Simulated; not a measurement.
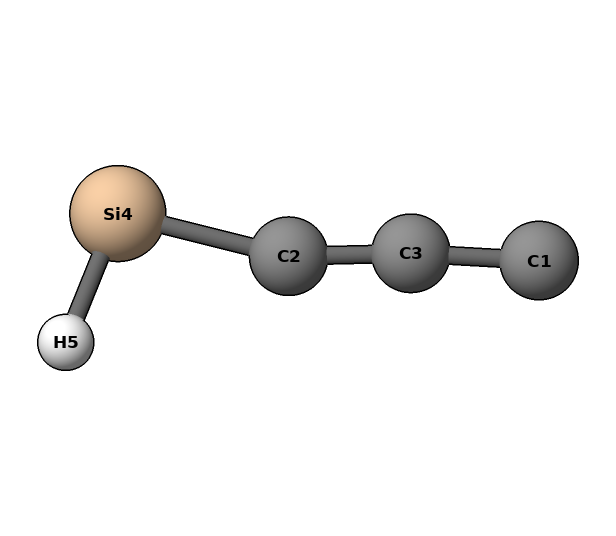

The questions are on Mulliken charges. The species has charge +1 and is a spin singlet. The geometry was computed by an optimisation with PBE-D4/def2-SVP. No frequency run is at hand to confirm it as a minimum. Properties computed with RKS PBE-D4/def2-SVP.

List the Mulliken charges.

| atom | value (e) |
| --- | --- |
| C1 | 0.13 |
| C2 | −0.06 |
| C3 | 0.20 |
| Si4 | 0.65 |
| H5 | 0.08 |

Mulliken values depend strongly on the basis set and can even reverse the polarity of a bond.

Time and hardware: the run behind this (5 atoms in its input) took 43 s (wall time) on 2 threads of AMD EPYC 7B13. The host was shared, so the time is rough. The program was a development build.
